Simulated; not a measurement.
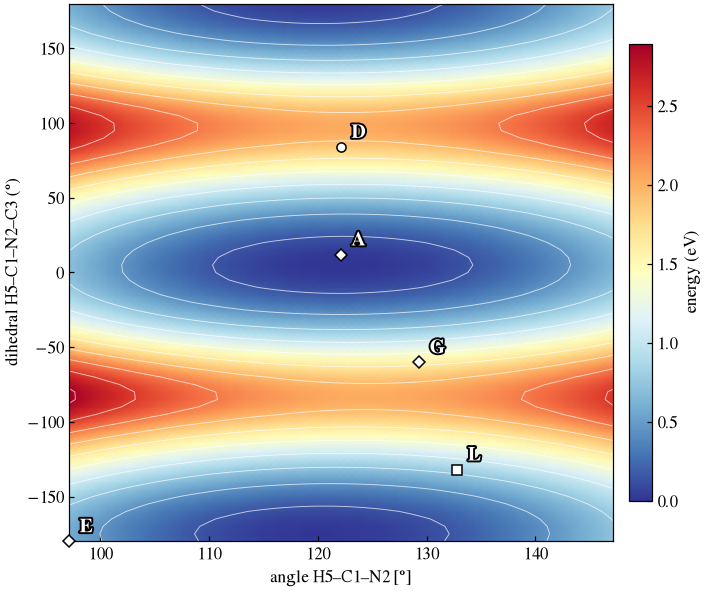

C2H3NS, SMILES C=NC=S. 
- First axis: angle H5–C1–N2. Second axis: dihedral H5–C1–N2–C3.
- Nothing is relaxed (all other coordinates rigid).
- The scan uses a 15 × 15 grid.
- Points are written as (first, second).
- Energies: eV, counted from the relaxed molecule at the same level.
- The dihedral twists a double bond; near 90° a spin-restricted reference is unreliable.
- All numbers below come from RKS PBE0-D4/def2-TZVP.

Drawn: a smooth colour map with a few white contour lines, lettered points. Between grid points the surface is interpolated.

Is L the lowest point of the computed grid?

No. L lies 0.81 eV above the lowest grid point, which is at (122.1°, 12°).

Rank the lettered points by energy, lowest first.

A (0.020 eV), E (0.59 eV), L (0.83 eV), G (1.57 eV), D (1.87 eV).

The run behind this (7 atoms in its input) took 34 min of wall time on one thread of Arm Neoverse N1. The host was shared, and the program was a development build.
